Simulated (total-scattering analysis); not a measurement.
# Pair distribution function of liquid CaF₂

The sample is liquid CaF₂ at 1750 K, 72 atoms in a periodic box. The method: ab initio molecular dynamics, DFT, PBE, Gaussian and plane waves, DZVP-MOLOPT-SR basis, GTH potentials, 400 Ry, CSVR thermostat, no spin, fixed volume, run in CP2K. The density is 2.52 g/cm³. All curves are averages over 0.8 ps. Such a short run of a small cell gives bond lengths well, but not slow rearrangements or the number of rare bonds. How it was made: a classical melt of ZrO2 with the elements renamed and the cell rescaled, then run at 2010 K with a minimal basis and set to 1750 K at once.

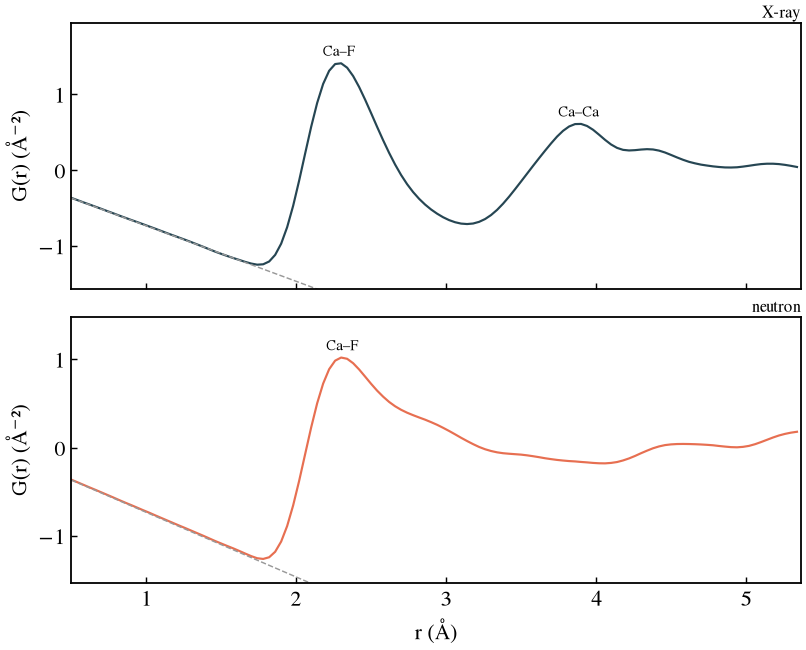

In the X-ray curve the peak at 2.29 Å comes mainly from Ca–F pairs and that at 3.88 Å from Ca–Ca pairs. In the neutron curve the peak at 2.31 Å comes mainly from Ca–F pairs. X-rays bring out Ca–Ca (28 % of their weight at Q = 0, 9 % for neutrons), neutrons F–F (50 % against 22 %). The dashed line is −4πρ₀r, with 0.0583 atoms per Å³; G(r) runs along it at small r, where there are no pairs. The curves include the broadening of a measurement up to Q = 20 Å⁻¹ with a Lorch window.

Values given without a source come from calculations.

The run (CP2K, dynamics, PBE, CaF2, 72 atoms, basis DZVP) took 1.5 h on 4 MPI ranks of Arm Neoverse V2, shared host.
